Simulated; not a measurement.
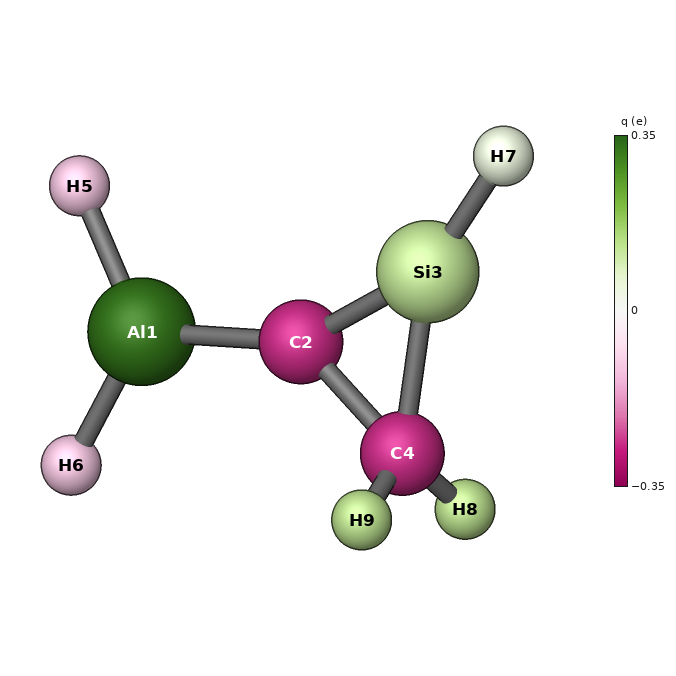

Atoms are coloured by their Mulliken charges. The computed structure is the end point of a PBE0-D4/def2-TZVP optimisation. No frequency run is at hand to confirm it as a minimum. Level of theory: RKS PBE0-D4/def2-TZVP.

> Which atom carries the highest charge (most positive or least negative)?

Al1 (0.32 e).

> And the lowest?

C2, C4 (−0.26 e).

List the Mulliken charges.

```json
{"atom": "Al1", "value (e)": "0.32"}
{"atom": "C2", "value (e)": "−0.26"}
{"atom": "Si3", "value (e)": "0.12"}
{"atom": "C4", "value (e)": "−0.26"}
{"atom": "H5", "value (e)": "−0.11"}
{"atom": "H6", "value (e)": "−0.11"}
{"atom": "H7", "value (e)": "0.04"}
{"atom": "H8", "value (e)": "0.13"}
{"atom": "H9", "value (e)": "0.13"}
```

Mulliken values depend strongly on the basis set and can even reverse the polarity of a bond.

Timing: the PBE0-D4/def2-TZVP relaxation behind this (9 atoms in its input) needed 28 s of wall time on 2 threads of Intel Xeon 6975P-C. The host was shared, and the program was a development build.
